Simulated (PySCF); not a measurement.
## Atomic calculation, with input and output: Dy⁻

System: Dy⁻, configuration 1s2 2s2 2p6 3s2 3p6 3d10 4s2 4p6 4d10 4f10 5s2 5p6 6s2 6p1, multiplicity 6.
Method: unrestricted MN15, x2c-TZVPPall plus 1 even-tempered diffuse shell per l, spin-free X2C-1e, Gaussian nucleus (PySCF).

## The input
```python
from pyscf import gto, scf, dft, mp, cc
import basis_set_exchange as bse
mol = gto.M(atom="Dy 0 0 0", charge=-1, spin=5, symmetry="D2h",
            basis=gto.basis.parse(bse.get_basis("x2c-TZVPPall", elements=["Dy"], fmt="nwchem", augment_diffuse=1)),
            nucmod="G")
mf = dft.UKS(mol, xc="MN15").sfx2c1e()
mf.irrep_nelec = {'Ag': (10, 10), 'B1g': (2, 2), 'B2g': (2, 2), 'B3g': (2, 2), 'Au': (1, 0), 'B1u': (6, 4), 'B2u': (7, 6), 'B3u': (6, 5)}
mf.kernel()
```

The script is an equivalent of what the driver set up; the driver started from orbitals of its own, so the log can be shorter than this script's would be, and it computed the properties (radii, ⟨L²⟩, response) afterwards. It held the occupations shell by shell, which the script's counts by irreducible representation don't always enforce.

Hardware: 1 CPU thread, shared host.

## Log (extracts)
```
damping factor = 0
level_shift factor = 0
DIIS = <class 'pyscf.scf.diis.CDIIS'>
diis_start_cycle = 1
diis_space = 10
diis_damp = 0
SCF conv_tol = 1e-09
SCF conv_tol_grad = None
number electrons alpha = 36  beta = 31
XC functionals = MN15
    H. S. Yu, X. He, S. L. Li, and D. G. Truhlar.,  Chem. Sci. 7, 5032-5051 (2016)
    H. S. Yu, X. He, S. L. Li, and D. G. Truhlar.,  Chem. Sci. 7, 5032-5051 (2016)
cycle= 1 E= -12165.1425541487  delta_E= -0.0773  |g|= 0.829  |ddm|= 1.48
cycle= 2 E= -12165.0037645233  delta_E= 0.139  |g|= 1.64  |ddm|= 1.45
cycle= 3 E= -12165.2359437792  delta_E= -0.232  |g|= 0.0301  |ddm|= 0.558
cycle= 4 E= -12165.2366513196  delta_E= -0.000708  |g|= 0.00884  |ddm|= 0.176
cycle= 5 E= -12165.236789427  delta_E= -0.000138  |g|= 0.00758  |ddm|= 0.0759
cycle= 6 E= -12165.2368203815  delta_E= -3.1e-05  |g|= 0.00311  |ddm|= 0.0545
cycle= 7 E= -12165.2368433306  delta_E= -2.29e-05  |g|= 0.00262  |ddm|= 0.0368
cycle= 8 E= -12165.2368507136  delta_E= -7.38e-06  |g|= 0.00257  |ddm|= 0.00454
cycle= 9 E= -12165.2368105111  delta_E= 4.02e-05  |g|= 0.000829  |ddm|= 0.0168
cycle= 10 E= -12165.236809786  delta_E= 7.25e-07  |g|= 0.000269  |ddm|= 0.0131
cycle= 11 E= -12165.2368100809  delta_E= -2.95e-07  |g|= 0.000118  |ddm|= 0.00527
cycle= 12 E= -12165.2368101456  delta_E= -6.47e-08  |g|= 2.51e-05  |ddm|= 0.00232
cycle= 13 E= -12165.2368101495  delta_E= -3.95e-09  |g|= 8.84e-06  |ddm|= 0.000563
cycle= 14 E= -12165.2368101501  delta_E= -5.35e-10  |g|= 3.67e-06  |ddm|= 0.000157
converged SCF energy = -12165.2368101501  <S^2> = 8.7736953  2S+1 = 6.0078932
```

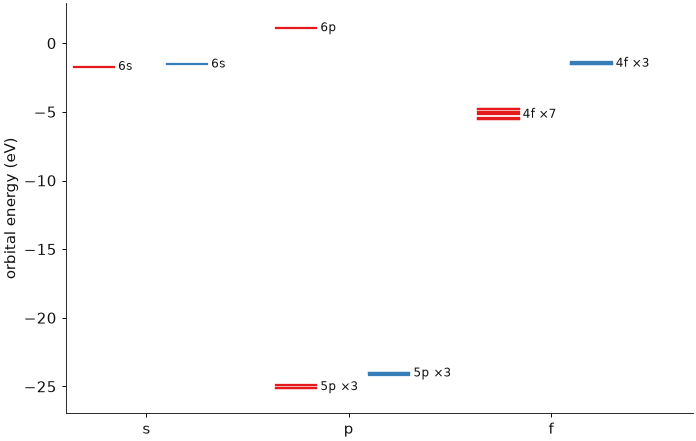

**Figure 1.** Orbital energies of the mean field, from the top down to −25.1 eV, by angular momentum, α spin at the left of each column and β at the right; ×n counts the orbitals under one label. The highest filled orbital is 6p α at 1.09 eV, the lowest empty one p β at 1.95 eV. A filled level above zero isn't a property of the atom (see the remarks).

## Results in brief

- outcome: converged; a filled orbital lies above zero
- total energy: −12165.2368 hartree
- ⟨S²⟩: 8.774
- ⟨L²⟩: 36.04
- SCF iterations: 14
- CPU time: 50 s (integrals apart)

## Notes

The highest filled orbital (6p, 1.09 eV) lies above zero. That is common for anions, where the functional's self-interaction leaves the outer electrons unbound; only the finite basis holds them, so such levels depend on it. ⟨L²⟩ departs from that of the intended term, so the determinant mixes terms.
